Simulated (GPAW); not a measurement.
## Li chain with one Au atom in line: current against bias, fitted and tested on a withheld row

System: Li chain with one Au atom in line, 10 Li and 1 Au in the cell. Cell as run: a = 9.000, b = 9.000, c = 31.819 Å, angles 90.0, 90.0, 90.0°, 11 atoms. From the study “A Li chain with one Au atom in line: converging a transmission”.

Method: GPAW LCAO, PAW setups; Landauer transmission from Green's functions with principal layers (ASE), zero bias; GPAW LCAO, PAW setups; Landauer transmission from Green's functions with principal layers (ASE), zero bias (GPAW 26.7.0). Settings shared by all rows: szp(dzp) basis, PBE, grid spacing 0.2 Å, smearing width 0.1 eV, energies (-2, 2, 0.05) eV, broadening 0.0001 eV, 1×1×3 SCF mesh, 13 k-points along the leads, period 8.85 Å, temperature 300 K. The geometry was built from estimated bond lengths and not relaxed, so the numbers describe this model structure. The run had no spin polarisation, so a magnetic state, which chains and small molecules with open shells often have, wasn't tested. Spin-orbit coupling is left out, which matters for the heavy atoms here. The currents use the zero-bias T(E) throughout, which holds only while the bias is small against the distance to the nearest feature.

Current through one cell, from the zero-bias transmission. not self-consistent under bias; the bias window is split evenly.

The table, with one value held back:

```
bias (V)  current (μA)
     0.1          1.69
     0.2          3.37
     0.5          8.36
       1             ?
     1.5         23.10
       2         30.30
```

Q: What current should the row at bias = 1 V hold? Fit a suitable law to the other rows.

**Law.** With a transmission fixed at zero bias and a window split evenly, the current is odd in the bias: the first term is the conductance and the next ones follow the change of the transmission across the window. In symbols, I = c1 V + c3 V³ + c5 V⁵, with current in μA.

**Fit.** Least squares on 5 rows gives c1 = 16.9474, c3 = -0.9939 and c5 = 0.13614.

```
bias (V)  computed     fit  computed − fit
     0.1      1.69   1.694          -0.004
     0.2      3.37   3.382          -0.012
     0.5      8.36   8.354           0.006
     1.5     23.10  23.101          -0.001
       2     30.30  30.300           0.000
```

In this fit the linear term is a conductance of 0.219 G₀ (G₀ = 77.48 μS).

**Prediction.** At bias = 1 V the law predicts 16.090 μA. The computed value is 16.15 μA, 0.060 above the prediction (0.4 % of it). The row lies between fitted rows, so this is an interpolation. The miss is 9.9 times the rms residual of the fit, 0.006.

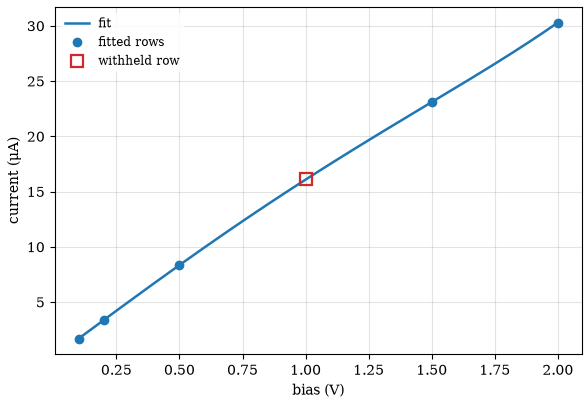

The rows, the fitted law and the withheld row.

Cost of the run (GPAW, transmission, PBE, LCAO, Li10Au, 11 atoms, k-mesh 1×1×3, basis szp(dzp), transverse mesh 1×1): 18 s of wall time on 1 thread of Arm Neoverse V2, shared host.

[Logs are printed without paths, hosts, clocks, repeated set-up lines and the standing remarks that a program may print on its own settings, such as how far it seeks lower states.]

[Hosts, paths, dates, database ids (printed as entryN), source tags and the programs' standing remarks are cut or masked in the printed files.]
